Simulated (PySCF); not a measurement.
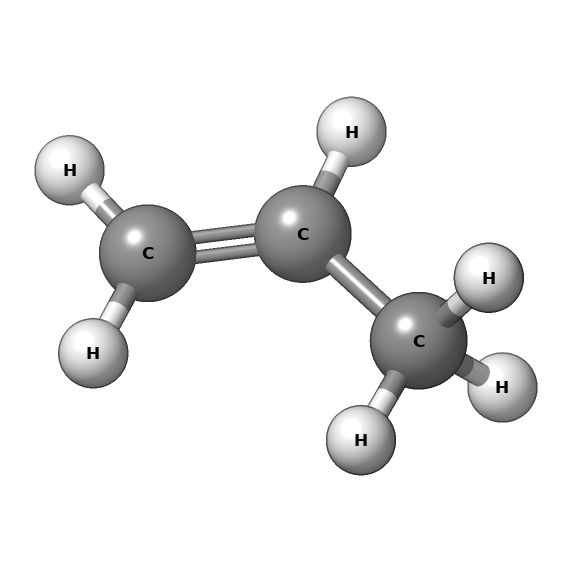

(Drawn from a calculation with PySCF.)

A ball-and-stick model of a molecule. Double and triple bonds are drawn as two and three sticks.

Description:

The molecule is C3H6. Its SMILES string is `C=CC`. It has no ring. Among its groups: alkene. This geometry has Cs symmetry. Coordination: 2 C trigonal planar; 1 C tetrahedral.

The PBE0-D3(BJ)/def2-SVP geometry optimisation behind this (9 atoms in its input) took 10 s on one thread of Arm Neoverse N1, with a peak memory of 0.31 GiB. The host was shared, so the time is rough.
